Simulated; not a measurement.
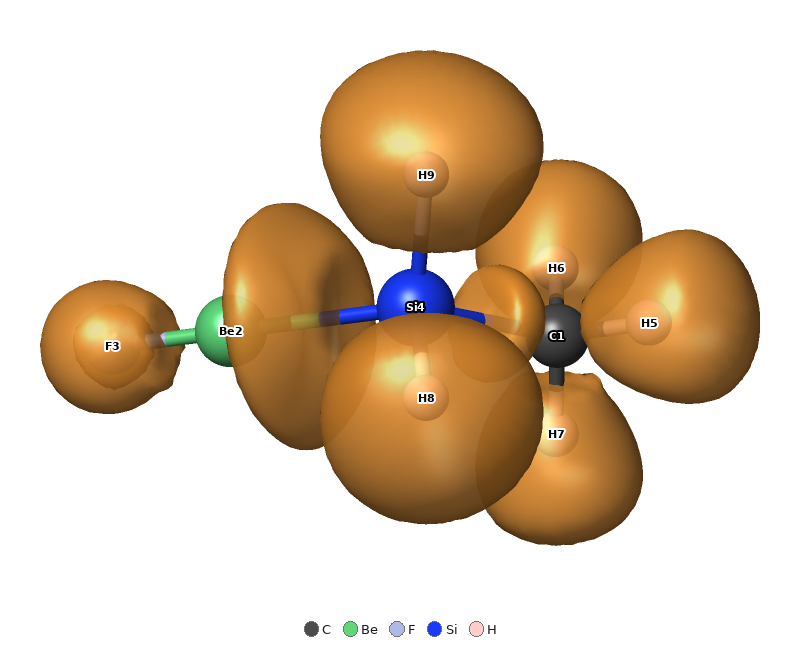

CH$_{5}$BeFSi. Isosurface of the electron localisation function at 0.8 (orange), seen from one side. Core shells and regions of very low density are left out.

Geometry: B3LYP-D3(BJ)/def2-SVP.

These are results of isolated molecule in a Gaussian basis; Kohn-Sham density functional theory, functional PBE0, not measurements.

```xyz
9

C    -1.0540    0.7784    1.0295
Be   -1.2316   -1.6311    3.4241
F    -1.6688   -2.8948    3.8135
Si   -0.5556    0.3338    2.8084
H    -0.6893    1.7832    0.7637
H    -2.1492    0.7710    0.9125
H    -0.6305    0.0604    0.3096
H     0.9363    0.4188    2.9261
H    -1.1043    1.3748    3.7369
```

Identify the bonds, lone pairs and shells in this picture.

The ELF exceeds this value in one region between bonded Be–Si atoms (shared pairs), one region between bonded C–Si atoms (shared pairs), five regions around hydrogen nuclei and one region wrapped around F (its valence shell).

Values along some short contacts:
Be–F (1.39 Å): the ELF peaks at about 0.85 in the valence shell of F, 0.6 Å from its nucleus, and is about 0.80 at the midpoint. C–Si (1.90 Å): the ELF peaks at about 0.95 between the atoms; localised, covalent bonding.

The run behind this (9 atoms in its input) needed 8.7 s (wall time) on one thread of Arm Neoverse V1. Command: `dft run input.yaml --threads 1 --pin off --max-ram 2610MiB --events-out events.jsonl --progress --plain --runs-dir runs`. The host was shared, and the program was a development build.
